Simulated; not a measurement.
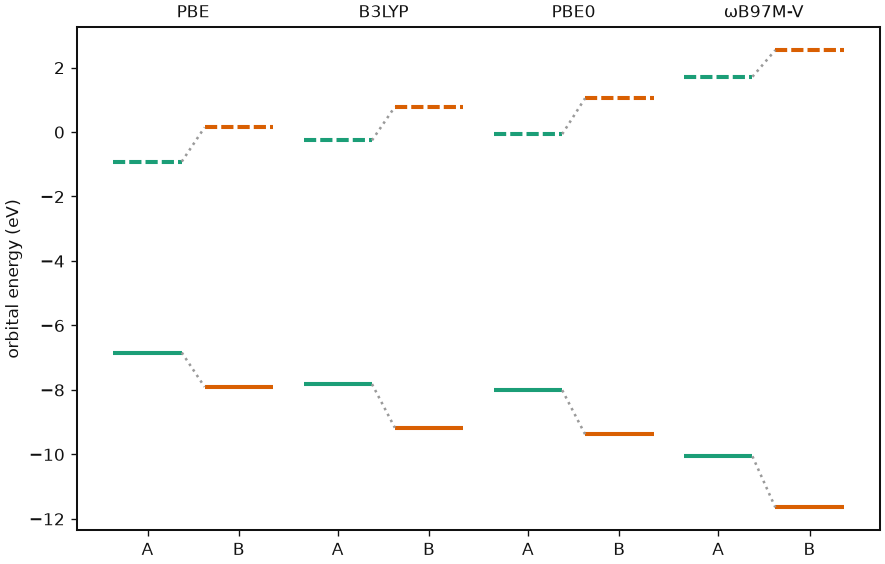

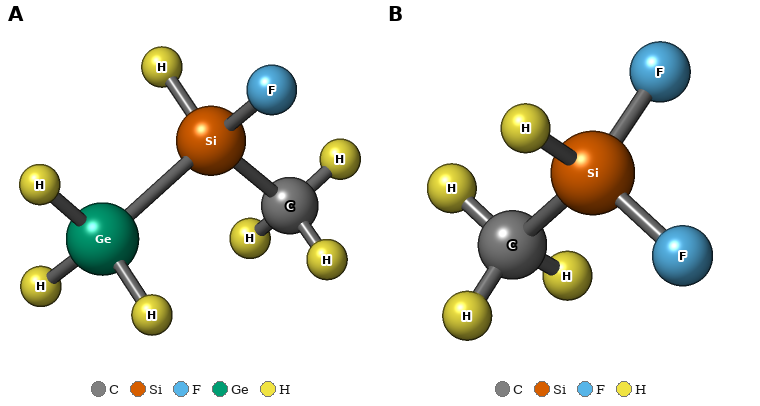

One change: A, CH₇FGeSi (SMILES C[Si@H](F)[GeH3]), becomes B, CH₄F₂Si (SMILES C[SiH](F)F). GeH₃ on Si is replaced by F. HOMO (solid) and LUMO (dashed) computed in def2-TZVPP at PBE0-D4/def2-TZVP geometries, both minima by their frequencies, gas phase. Empty levels above zero depend strongly on the basis.

**What does the change do to HOMO and LUMO?**

PBE: the HOMO falls by 1.06 eV, the LUMO rises by 1.06 eV, and the separation goes from 5.93 to 8.05 eV. B3LYP: the HOMO falls by 1.35 eV, the LUMO rises by 1.04 eV, and the separation goes from 7.56 to 9.95 eV. PBE0: the HOMO falls by 1.37 eV, the LUMO rises by 1.11 eV, and the separation goes from 7.94 to 10.42 eV. ωB97M-V: the HOMO falls by 1.58 eV, the LUMO rises by 0.83 eV, and the separation goes from 11.78 to 14.18 eV.

**Do the functionals agree on the effect?**

They agree on the direction for both levels; the HOMO shift lies between −1.58 and −1.06 eV and the LUMO shift between 0.83 and 1.11 eV, while the separations themselves differ by up to 6.1 eV between functionals.
